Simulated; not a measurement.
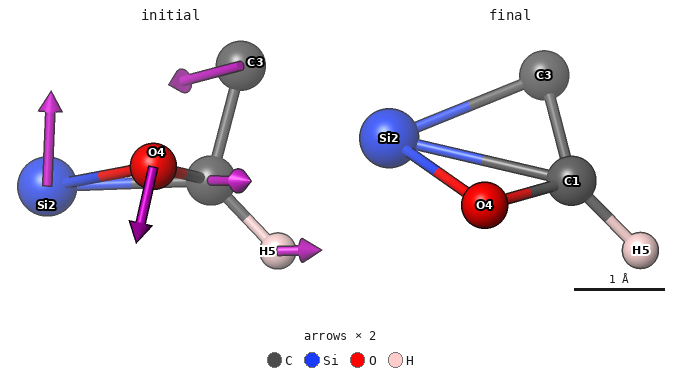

The structure of C2HOSi (multiplicity 2) before (left) and after (right) a relaxation, at one scale. The purple arrows give the displacements, magnified 2 times.

Style: ball-and-stick. Shown face on.



Computed with UKS PBE-D4/def2-SVP. Settings: force threshold 0.03 eV/Å; at most 250 steps.

What changed between the two?

Answer. C3 moves most after the best rigid fit: 0.58 Å. By element the largest moves are C 0.58 Å, Si 0.54 Å, O 0.44 Å, H 0.27 Å. Among the contacts that change: Si2–C3 2.548 → 1.900 Å, C3–O4 1.928 → 2.272 Å, C1–Si2 1.829 → 2.113 Å, C1–C3 1.324 → 1.383 Å. New bonds form, among them: Si2–C3 (2.55 → 1.90 Å). Among the angles between lasting bonds that change: Si2–C1–C3 106.7° → 61.7°, C3–C1–O4 89.6° → 110.0°, C1–O4–Si2 69.0° → 81.2°. Over 14 geometry steps the energy falls by 2.703 eV. The largest force component goes from 5.4 to 0.013 eV/Å. Cost: 19 s on 2 threads of Intel Xeon 6975P-C, on a shared host.
